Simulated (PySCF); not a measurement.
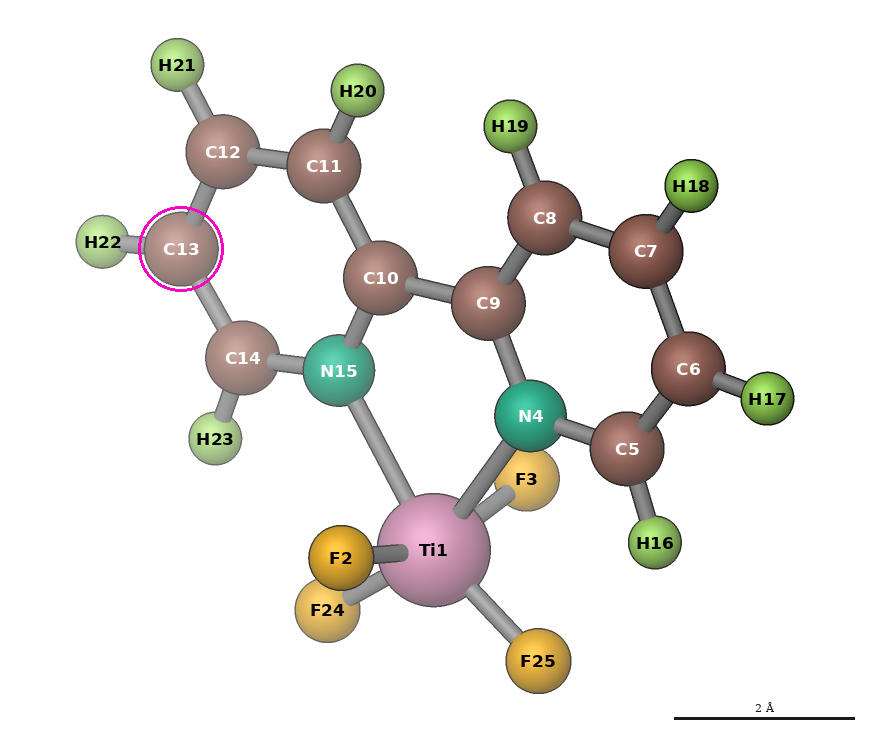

Orthographic view. Atoms fade into the background with distance from the viewer. The species is neutral and a spin singlet. The computed structure is the end point of a PBE0-D3(BJ)/def2-SVP optimisation. No frequency run is at hand to confirm it as a minimum.

### Which atoms are bonded to the circled atom?

The circled atom is C13; it is bonded to C12, C14, H22.

### Which two atoms are farthest apart in space?

H17 and H22, 9.12 Å.

### Of Ti1 and F24, which is nearer the viewer?

Ti1; the bond to F24 points away from the viewer, so it looks shorter than its 1.77 Å.

### What is the shortest path along bonds from the circled atom to F24?

C13–C14–N15–Ti1–F24, 4 bonds; through space the two are 4.33 Å apart.

Run time: the PBE0-D3(BJ)/def2-SVP geometry optimisation behind this (25 atoms in its input) took 6.5 min of wall time on 2 threads of Intel Xeon 6975P-C, with a peak memory of 2.9 GiB. The host was shared with other jobs, which can slow a run.
